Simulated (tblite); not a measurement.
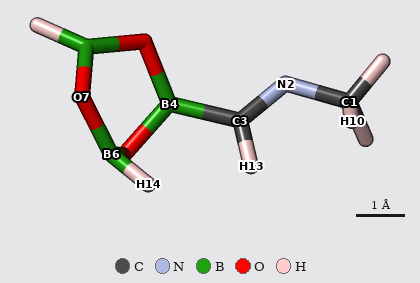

Fig. 1: The structure as given in the input (stick view, seen at a tilt; atoms are numbered from 1 in the order of the input). Bond lengths as drawn: B–C 1.58 Å, B–H 1.18 to 1.20 Å, B–O 1.46 to 1.47 Å, C–H 1.09 to 1.11 Å and C–N 1.27 to 1.44 Å.

## Geometry relaxation, with input and output: C₂H₆B₃NO₃ (part 1 of 3)

The run: geometry relaxation of C₂H₆B₃NO₃. Method and program: GFN2-xTB geometry optimisation, gas phase (tblite 0.8.0).

It belongs to a series of runs on one base structure; here: H on B replaced by CH=NMe.

What the program printed
```
step      E/eV     max force
  0    -715.41334    3.651
  1    -716.14922    2.376
  2    -716.57765    1.990
  3    -716.73392    1.125
  4    -716.82588    0.944
  5    -716.96169    1.118
  6    -717.05207    0.923
  7    -717.15043    1.013
  8    -717.24987    1.186
  9    -717.38633    1.015
 10    -717.46742    0.994
 11    -717.53811    0.748
 12    -717.62027    0.848
 13    -717.69373    0.796
 14    -717.76665    0.859
 15    -717.81330    0.597
 16    -717.84465    0.458
 17    -717.87010    0.458
 18    -717.88331    0.516
 19    -717.90180    0.291
 20    -717.91956    0.296
 21    -717.94218    0.458
 22    -717.97427    0.560
 23    -718.00820    0.548
 24    -718.04709    0.574
 25    -718.10315    0.767
 26    -718.15689    0.964
 27    -718.20274    0.828
 28    -718.23912    0.394
 29    -718.26306    0.343
 30    -718.28213    0.382
 31    -718.28982    0.711
 32    -718.31568    0.331
 33    -718.32643    0.229
 34    -718.34005    0.206
 35    -718.34450    0.216
 36    -718.35221    0.179
 37    -718.35759    0.195
 38    -718.36343    0.221
 39    -718.36870    0.191
 40    -718.37235    0.199
 41    -718.37491    0.142
 42    -718.37760    0.132
 43    -718.38073    0.104
 44    -718.38246    0.091
 45    -718.38370    0.085
 46    -718.38474    0.079
 47    -718.38606    0.089
 48    -718.38740    0.093
 49    -718.38855    0.090
 50    -718.38964    0.100
 51    -718.39110    0.122
 52    -718.39323    0.138
 53    -718.39593    0.151
 54    -718.39891    0.133
 55    -718.40204    0.124
 56    -718.40528    0.174
 57    -718.40832    0.207
 58    -718.41162    0.233
 59    -718.41600    0.179
 60    -718.42287    0.246
 61    -718.42672    0.186
 62    -718.43120    0.183
 63    -718.43332    0.141
 64    -718.43496    0.111
 65    -718.43831    0.120
 66    -718.44052    0.117
 67    -718.44274    0.107
 68    -718.44435    0.101
 69    -718.44607    0.096
 70    -718.44763    0.098
 71    -718.44881    0.117
 72    -718.44961    0.082
 73    -718.45026    0.081
 74    -718.45076    0.050
 75    -718.45115    0.034
 76    -718.45132    0.032
 77    -718.45149    0.037
 78    -718.45168    0.041
 79    -718.45191    0.038
 80    -718.45213    0.045
 81    -718.45237    0.046
 82    -718.45260    0.048
 83    -718.45279    0.038
 84    -718.45290    0.031
 85    -718.45297    0.025
 86    -718.45306    0.024
 87    -718.45321    0.040
 88    -718.45350    0.052
 89    -718.45398    0.056
 90    -718.45456    0.063
 91    -718.45499    0.047
 92    -718.45526    0.042
 93    -718.45546    0.035
 94    -718.45562    0.029
 95    -718.45576    0.024
 96    -718.45586    0.022
 97    -718.45596    0.026
 98    -718.45605    0.023
 99    -718.45616    0.028
100    -718.45631    0.035
101    -718.45649    0.037
102    -718.45667    0.034
103    -718.45680    0.026
104    -718.45686    0.019
105    -718.45689    0.016
106    -718.45692    0.017
107    -718.45696    0.017
108    -718.45701    0.018
109    -718.45706    0.020
110    -718.45713    0.028
111    -718.45725    0.043
112    -718.45749    0.052
113    -718.45798    0.071
114    -718.45862    0.087
115    -718.45957    0.131
116    -718.46048    0.068
117    -718.46107    0.135
118    -718.46125    0.090
119    -718.46170    0.064
120    -718.46207    0.056
121    -718.46249    0.085
122    -718.46307    0.085
123    -718.46384    0.092
124    -718.46495    0.084
125    -718.46532    0.237
126    -718.45291    0.909
127    -718.46731    0.107
128    -718.46774    0.068
129    -718.46876    0.038
130    -718.46891    0.130
131    -718.46964    0.045
132    -718.46990    0.037
133    -718.47021    0.125
134    -718.47060    0.049
135    -718.47075    0.043
136    -718.47093    0.032
137    -718.47107    0.040
138    -718.47118    0.036
139    -718.47128    0.028
140    -718.47135    0.028
141    -718.47142    0.029
142    -718.47150    0.028
143    -718.47160    0.039
144    -718.47173    0.033
145    -718.47185    0.030
146    -718.47196    0.029
147    -718.47203    0.033
148    -718.47208    0.017
149    -718.47212    0.024
150    -718.47215    0.027
151    -718.47220    0.035
152    -718.47226    0.039
153    -718.47233    0.030
154    -718.47237    0.021
155    -718.47241    0.019
156    -718.47244    0.014
157    -718.47247    0.013
158    -718.47249    0.008
```

Trajectory as extended XYZ (Å, eV, eV/Å), 32 of the 159 frames kept, from step=0 to step=158
```
15
Properties=species:S:1:pos:R:3:forces:R:3 step=0 energy=-715.41334
C     3.0134   -0.1140   -0.0227    0.0680  -0.4500   0.1220
N     1.7573    0.5798   -0.1712    0.3760   0.1660  -0.2370
C     0.7524   -0.0158   -0.6630    0.8930   1.2850  -0.3110
B    -0.6457    0.6845   -0.8571   -2.8620  -0.7340   1.8380
O    -1.6526   -0.1078   -1.5774    0.9780  -0.6970   2.4560
B    -2.2325   -1.0165   -0.5809    0.6890   2.6570   1.0080
O    -2.9303   -0.3559    0.5207    2.4650   1.2370  -2.3930
B    -2.5988    1.0787    0.5318    0.9530  -1.1310  -1.1520
O    -1.2200    1.4899    0.2309   -1.8810  -2.4020  -1.5300
H     2.8224   -1.1059    0.4392    0.3620   0.3310  -0.2080
H     3.4908   -0.2818   -1.0139   -0.3690   0.1170   0.5110
H     3.7337    0.4613    0.5941   -0.6710  -0.2020  -0.2840
H     0.8605   -1.0564   -0.9744   -0.3280  -0.2970  -0.1360
H    -1.6253   -2.0370   -0.4362   -1.2040   0.1010  -0.2980
H    -3.5297    1.8050    0.4524    0.5310   0.0210   0.6140
15
Properties=species:S:1:pos:R:3:forces:R:3 step=5 energy=-716.96169
C     3.0026   -0.1257   -0.0235    0.0950  -0.0030  -0.0180
N     1.7865    0.6218   -0.1979    0.6640   0.3060   0.2260
C     0.7814    0.0696   -0.6973   -0.1730  -0.1370  -0.0030
B    -0.6937    0.5970   -0.7428   -0.4650   0.4670  -0.1160
O    -1.5194   -0.2148   -1.5162    0.5950  -0.2970   0.5640
B    -2.1379   -0.9473   -0.5322   -0.4320   0.4970  -0.0610
O    -2.8285   -0.2876    0.4381   -0.0560  -0.3290  -0.3580
B    -2.6187    1.0602    0.4448    0.6320  -0.3560  -0.0480
O    -1.3284    1.4044    0.1726    0.3180  -0.0600  -0.4850
H     2.8491   -1.1124    0.4345   -0.0820   0.1300  -0.1000
H     3.4731   -0.2805   -0.9970    0.0180  -0.0070  -0.0090
H     3.6860    0.4580    0.5912   -0.0620   0.0250   0.0460
H     0.8163   -1.0065   -0.9783    0.0070   0.1520  -0.0690
H    -1.8052   -2.0382   -0.4647   -0.5360  -0.9810   0.0250
H    -3.4676    1.8102    0.5412   -0.5240   0.5930   0.4040
15
Properties=species:S:1:pos:R:3:forces:R:3 step=10 energy=-717.46742
C     3.0382   -0.1133   -0.0314    0.0090   0.1600   0.0470
N     1.8747    0.7019   -0.2009   -0.0760   0.1050   0.0920
C     0.8412    0.1763   -0.6755   -0.0060   0.0120  -0.3690
B    -0.6497    0.6380   -0.7660    0.1690  -0.5080   0.1090
O    -1.2859   -0.4362   -1.3758   -0.4370  -0.1680  -0.0170
B    -2.1634   -1.0448   -0.5557   -0.2790  -0.1710   0.2470
O    -2.8544   -0.2792    0.3427   -0.3800   0.3360   0.0430
B    -2.6112    1.0664    0.4173   -0.2680   0.0800   0.0320
O    -1.3478    1.4473    0.0524   -0.3010   0.3480  -0.1140
H     2.8277   -1.0936    0.4048   -0.0830   0.0080   0.0070
H     3.4940   -0.2836   -1.0058    0.2530   0.0940   0.0280
H     3.6749    0.4663    0.6225    0.4990  -0.1180   0.0420
H     0.8148   -0.8909   -0.9941    0.4900   0.1410   0.1550
H    -2.2113   -2.2297   -0.5029   -0.2660   0.4040  -0.2030
H    -3.4464    1.8831    0.7408    0.6760  -0.7220  -0.0980
15
Properties=species:S:1:pos:R:3:forces:R:3 step=15 energy=-717.81330
C     3.0823   -0.0597   -0.0208    0.0040   0.0840  -0.0330
N     1.9260    0.7970   -0.1833   -0.0180   0.0010  -0.1010
C     0.9112    0.2672   -0.7242    0.0990  -0.2370   0.3660
B    -0.6441    0.5436   -0.7504    0.3230  -0.0790  -0.2300
O    -1.2372   -0.6303   -1.1901    0.0620  -0.0740   0.2620
B    -2.3024   -1.1095   -0.5145   -0.2350   0.0830  -0.2730
O    -2.9953   -0.2355    0.2660    0.0400  -0.0290   0.1640
B    -2.5973    1.0593    0.3623   -0.2330   0.0540  -0.0030
O    -1.4039    1.4910   -0.1339    0.1350  -0.5810   0.0080
H     2.7930   -1.0434    0.3753    0.0970   0.1580   0.0090
H     3.5773   -0.2418   -0.9807   -0.0840   0.1420   0.0200
H     3.8036    0.4205    0.6436   -0.1930   0.0040  -0.0210
H     0.9903   -0.8013   -0.9898    0.1790  -0.1160  -0.2790
H    -2.6038   -2.2456   -0.5910   -0.0250   0.2470  -0.0400
H    -3.3040    1.7965    0.9037   -0.1520   0.3420   0.1520
15
Properties=species:S:1:pos:R:3:forces:R:3 step=20 energy=-717.91956
C     3.0976   -0.0272   -0.0231    0.0780   0.0160   0.0120
N     1.9365    0.8188   -0.1807   -0.1150  -0.1520   0.0950
C     0.9419    0.2416   -0.7071   -0.0780  -0.0730  -0.1440
B    -0.6171    0.4779   -0.7526   -0.1350  -0.0820   0.2500
O    -1.2194   -0.7118   -1.1113    0.0990  -0.0570  -0.1180
B    -2.3717   -1.0967   -0.5320   -0.0220   0.0940   0.1570
O    -3.0416   -0.2192    0.2674   -0.1290  -0.0330  -0.1140
B    -2.6189    1.0668    0.3550    0.2330  -0.1040  -0.0220
O    -1.4092    1.4220   -0.1711    0.1700   0.0670   0.1310
H     2.8018   -1.0060    0.3702    0.1060   0.0050  -0.0140
H     3.5913   -0.1995   -0.9812    0.0020   0.1010  -0.0590
H     3.8151    0.4238    0.6557   -0.0550   0.2130   0.0450
H     1.0819   -0.8043   -1.0349    0.0630  -0.1060  -0.0840
H    -2.7223   -2.1999   -0.6338   -0.1950  -0.1370  -0.1100
H    -3.2704    1.8216    0.9520   -0.0230   0.2490  -0.0240
15
Properties=species:S:1:pos:R:3:forces:R:3 step=25 energy=-718.10315
C     3.1454    0.0683   -0.0218   -0.2810   0.0370   0.0800
N     1.8561    0.7221   -0.1106    0.0940  -0.0080   0.0110
C     0.9702    0.0807   -0.7455    0.0450  -0.0370   0.1610
B    -0.5953    0.2635   -0.6264    0.2460  -0.0070  -0.2740
O    -1.2447   -0.8910   -0.9742   -0.3340   0.0630   0.2620
B    -2.5090   -1.0857   -0.5274   -0.2960  -0.3710  -0.1960
O    -3.1708   -0.1440    0.1999    0.3420   0.3700   0.0400
B    -2.5771    1.0774    0.3940   -0.1330   0.2960  -0.1500
O    -1.3133    1.2853   -0.0823    0.0570  -0.0760   0.3160
H     2.9343   -0.9358    0.3568    0.4550  -0.1120   0.0070
H     3.6152   -0.0240   -1.0113    0.0250   0.1380   0.3250
H     3.7784    0.5996    0.6931   -0.0540   0.0130  -0.3060
H     1.2876   -0.8849   -1.2075   -0.4010   0.2320  -0.0650
H    -3.0248   -2.1067   -0.7959   -0.0820   0.0950   0.0880
H    -3.1568    1.9834    0.9314    0.3160  -0.6310  -0.3010
15
Properties=species:S:1:pos:R:3:forces:R:3 step=31 energy=-718.28982
C     3.1705    0.1653    0.0033   -0.1120   0.0890  -0.0510
N     1.7743    0.5387   -0.0121    0.1370  -0.4790  -0.1150
C     0.9728   -0.1182   -0.7419    0.2080  -0.0350   0.0550
B    -0.5853    0.0149   -0.5103    0.1350  -0.2060   0.1130
O    -1.3505   -1.0811   -0.8209   -0.6330   0.3230  -0.0020
B    -2.7020   -1.0599   -0.5496    0.3790  -0.1460  -0.0540
O    -3.2465    0.0043    0.1027    0.1130  -0.1250  -0.3090
B    -2.4841    1.1036    0.3772    0.2190  -0.3710  -0.0740
O    -1.1514    1.0893    0.1142   -0.1220  -0.0960  -0.2970
H     3.2603   -0.8736    0.3550    0.1130   0.2980  -0.0290
H     3.6287    0.2259   -0.9902   -0.0750  -0.0310   0.0420
H     3.6955    0.8449    0.6775   -0.0490  -0.1390  -0.0300
H     1.3562   -0.9243   -1.4267   -0.2790   0.3710   0.3470
H    -3.3597   -1.9709   -0.9179    0.1060   0.2560   0.1980
H    -2.9832    2.0492    0.8123   -0.1410   0.2910   0.2080
15
Properties=species:S:1:pos:R:3:forces:R:3 step=36 energy=-718.35221
C     3.1893    0.1911   -0.0001   -0.0290   0.0390   0.0420
N     1.7747    0.4406    0.0451    0.0580  -0.1420   0.0010
C     0.9706   -0.1747   -0.7106    0.0270  -0.0910   0.1480
B    -0.5808   -0.0641   -0.4713   -0.1400   0.0660   0.0040
O    -1.3979   -1.1086   -0.8216    0.1530  -0.0400  -0.0830
B    -2.7286   -1.0532   -0.5689   -0.0670   0.1260  -0.0070
O    -3.2571    0.0418    0.0365   -0.0420   0.0310   0.0610
B    -2.4591    1.0925    0.3706   -0.0250   0.0670  -0.1570
O    -1.1264    1.0312    0.1229   -0.0710   0.0650   0.0280
H     3.3902   -0.8225    0.3590    0.0340   0.0360  -0.0250
H     3.6213    0.2845   -1.0013   -0.0910  -0.0140  -0.0040
H     3.6678    0.9000    0.6766    0.0200  -0.0090  -0.0820
H     1.3140   -0.9026   -1.4660    0.1140   0.0230  -0.0130
H    -3.4413   -1.9149   -0.8993    0.0200  -0.1470  -0.0140
H    -2.9411    2.0669    0.8008    0.0400  -0.0110   0.1010
15
Properties=species:S:1:pos:R:3:forces:R:3 step=41 energy=-718.37491
C     3.1980    0.2039    0.0001    0.0090  -0.0800   0.0230
N     1.7764    0.3454    0.1099   -0.0180   0.0410   0.0980
C     0.9680   -0.2453   -0.6582    0.0510   0.1290  -0.0300
B    -0.5921   -0.0953   -0.4490    0.0700  -0.0260  -0.0230
O    -1.4204   -1.1108   -0.8461   -0.0570   0.0130   0.0480
B    -2.7548   -1.0357   -0.5926   -0.0280   0.0110  -0.0080
O    -3.2732    0.0703    0.0036    0.0310   0.0500  -0.0320
B    -2.4599    1.1120    0.3386   -0.0220  -0.0160   0.0920
O    -1.1237    1.0189    0.1292   -0.0120  -0.0560  -0.0700
H     3.4878   -0.7857    0.3560    0.0460  -0.0750   0.0270
H     3.5851    0.3141   -1.0172   -0.1100  -0.0090  -0.0570
H     3.6596    0.9442    0.6528   -0.0210   0.0450  -0.0550
H     1.3180   -0.8873   -1.4881    0.0250   0.0050   0.0320
H    -3.4633   -1.9203   -0.8867    0.0460   0.0010  -0.0160
H    -2.9099    2.0796    0.8204   -0.0110  -0.0310  -0.0300
15
Properties=species:S:1:pos:R:3:forces:R:3 step=46 energy=-718.38474
C     3.1987    0.1866    0.0032   -0.0110  -0.0040  -0.0030
N     1.7803    0.3434    0.1444   -0.0400  -0.0100  -0.0090
C     0.9742   -0.2228   -0.6444   -0.0700  -0.0370  -0.0070
B    -0.5913   -0.0806   -0.4622    0.0050   0.0100   0.0020
O    -1.4193   -1.1003   -0.8514    0.0280  -0.0010   0.0390
B    -2.7546   -1.0314   -0.5985    0.0570  -0.0380  -0.0030
O    -3.2789    0.0734   -0.0049   -0.0140  -0.0460  -0.0080
B    -2.4689    1.1132    0.3383    0.0210  -0.0090  -0.0290
O    -1.1367    1.0349    0.0986    0.0300   0.0060   0.0420
H     3.5008   -0.8012    0.3611    0.0040   0.0350   0.0060
H     3.5406    0.2922   -1.0318   -0.0370  -0.0600   0.0030
H     3.6718    0.9432    0.6268    0.0540   0.0030  -0.0150
H     1.3331   -0.8699   -1.4678    0.0170   0.0740   0.0060
H    -3.4369   -1.9413   -0.8796   -0.0170   0.0670  -0.0150
H    -2.9172    2.0684    0.8405   -0.0280   0.0100  -0.0080
15
Properties=species:S:1:pos:R:3:forces:R:3 step=51 energy=-718.39110
C     3.1914    0.1814    0.0052   -0.0010   0.0210  -0.0220
N     1.7724    0.3270    0.1758    0.1120  -0.0350   0.0270
C     0.9698   -0.2179   -0.6324    0.1120   0.0330   0.0360
B    -0.5892   -0.0817   -0.4542   -0.0160  -0.0280   0.0700
O    -1.4073   -1.1109   -0.8337   -0.0240  -0.0250  -0.0120
B    -2.7440   -1.0369   -0.6012   -0.0530   0.0280   0.0080
O    -3.2750    0.0712   -0.0208    0.0180   0.0370   0.0210
B    -2.4688    1.1116    0.3309   -0.0120   0.0060   0.0320
O    -1.1339    1.0344    0.1038   -0.0340   0.0180   0.0070
H     3.5243   -0.7932    0.3718   -0.0770   0.0190   0.0430
H     3.4925    0.2605   -1.0444    0.0260  -0.0270  -0.0140
H     3.6880    0.9527    0.5953   -0.0560  -0.0130  -0.0540
H     1.3466   -0.8284   -1.4727   -0.0230   0.0280  -0.0580
H    -3.4475   -1.9247   -0.8903    0.0300  -0.0420  -0.0440
H    -2.9239    2.0629    0.8394   -0.0030  -0.0200  -0.0410
15
Properties=species:S:1:pos:R:3:forces:R:3 step=56 energy=-718.40528
C     3.1938    0.1746   -0.0060    0.0560  -0.0810   0.0140
N     1.7916    0.2516    0.2449   -0.0930   0.0690  -0.0380
C     0.9805   -0.2240   -0.5941   -0.1700  -0.0180  -0.0340
B    -0.5804   -0.1141   -0.3936   -0.0140   0.0060  -0.0300
O    -1.4028   -1.1299   -0.8030    0.0040   0.0390   0.0440
B    -2.7455   -1.0320   -0.6119   -0.0050  -0.0190  -0.0040
O    -3.2696    0.0828   -0.0412   -0.0710  -0.0460  -0.0230
B    -2.4618    1.1118    0.3295   -0.0220  -0.0160   0.0080
O    -1.1216    1.0155    0.1476   -0.0260  -0.0650   0.0120
H     3.5566   -0.7622    0.4196    0.1390  -0.0010   0.0080
H     3.4255    0.1969   -1.0773    0.1180  -0.0700   0.0240
H     3.6818    0.9975    0.5122    0.0190   0.0310  -0.0270
H     1.3416   -0.7230   -1.5167   -0.0040   0.1020   0.0430
H    -3.4541   -1.9042   -0.9371    0.0340  -0.0190  -0.0220
H    -2.9400    2.0668    0.7995    0.0360   0.0870   0.0270
15
Properties=species:S:1:pos:R:3:forces:R:3 step=61 energy=-718.42672
C     3.2039    0.1438   -0.0147   -0.0700   0.0150  -0.0030
N     1.8074    0.1887    0.3021    0.1590  -0.0780  -0.0520
C     0.9664   -0.1992   -0.5530    0.1590   0.0890  -0.0350
B    -0.5856   -0.1304   -0.3404   -0.0320   0.0180   0.0130
O    -1.3975   -1.1449   -0.7592   -0.0290  -0.0740  -0.0410
B    -2.7462   -1.0386   -0.6234    0.0030  -0.0090   0.0100
O    -3.2813    0.0815   -0.0739   -0.0590   0.0410  -0.0050
B    -2.4753    1.1049    0.3244   -0.1200   0.0080   0.0360
O    -1.1329    0.9963    0.1901   -0.0650   0.0720   0.0550
H     3.6362   -0.7278    0.4796    0.0320   0.0270   0.0290
H     3.3969    0.0757   -1.0948    0.0330  -0.0500   0.0390
H     3.6808    1.0342    0.3940   -0.0360  -0.0080   0.0070
H     1.3119   -0.5497   -1.5425    0.0070  -0.0620  -0.0730
H    -3.4451   -1.9042   -0.9877    0.0340   0.0020   0.0080
H    -2.9440    2.0777    0.7720   -0.0160   0.0090   0.0110
15
Properties=species:S:1:pos:R:3:forces:R:3 step=66 energy=-718.44052
C     3.2201    0.1110   -0.0220    0.0410  -0.0630   0.0110
N     1.8359    0.1399    0.3161   -0.0920   0.0390  -0.0220
C     0.9696   -0.1559   -0.5488   -0.0410  -0.0420   0.0120
B    -0.5894   -0.1075   -0.3090    0.0110   0.0460  -0.0200
O    -1.3833   -1.1340   -0.7465    0.0200   0.0830   0.0510
B    -2.7337   -1.0438   -0.6253    0.0020   0.0890   0.0010
O    -3.3010    0.0733   -0.0898    0.0220  -0.0180  -0.0130
B    -2.5171    1.1045    0.3325    0.0760  -0.0630  -0.0260
O    -1.1672    1.0017    0.2328    0.0050  -0.0150  -0.0060
H     3.6848   -0.7044    0.5342    0.0450   0.0220   0.0270
H     3.3989   -0.0357   -1.0961    0.0630   0.0020  -0.0090
H     3.6702    1.0450    0.3150    0.0010  -0.0170  -0.0200
H     1.2830   -0.4540   -1.5688    0.0190   0.0090  -0.0220
H    -3.3986   -1.9228   -1.0116   -0.0680  -0.0190   0.0240
H    -2.9766    2.0908    0.7597   -0.1050  -0.0510   0.0110
15
Properties=species:S:1:pos:R:3:forces:R:3 step=71 energy=-718.44881
C     3.2299    0.0691   -0.0260   -0.0020   0.0340   0.0070
N     1.8454    0.1417    0.3111    0.0470  -0.0260   0.0520
C     0.9690   -0.1080   -0.5561   -0.0490   0.0230  -0.0460
B    -0.5877   -0.0467   -0.3099   -0.0150  -0.0390   0.0100
O    -1.3586   -1.0913   -0.7389   -0.0170  -0.0580  -0.0510
B    -2.7114   -1.0450   -0.6247    0.0120  -0.0420  -0.0300
O    -3.3072    0.0547   -0.0946    0.0000   0.0130   0.0140
B    -2.5460    1.0972    0.3356   -0.0300   0.0550   0.0200
O    -1.1937    1.0417    0.2409    0.0150   0.0130  -0.0220
H     3.7004   -0.7000    0.5853   -0.0260  -0.0650   0.0200
H     3.4142   -0.1365   -1.0897    0.0200  -0.0260   0.0060
H     3.6818    1.0182    0.2535    0.0610   0.0990  -0.0110
H     1.2716   -0.3954   -1.5821    0.0130  -0.0180  -0.0300
H    -3.3569   -1.9468   -1.0008    0.0060   0.0240   0.0250
H    -3.0552    2.0553    0.7688   -0.0350   0.0130   0.0350
```

Run time: the GFN2-xTB geometry optimisation behind this (15 atoms in its input) took 0.81 s (wall time) on one thread of Arm Neoverse V2, with a peak memory of 0.18 GiB. The host was shared with other jobs, which can slow a run.
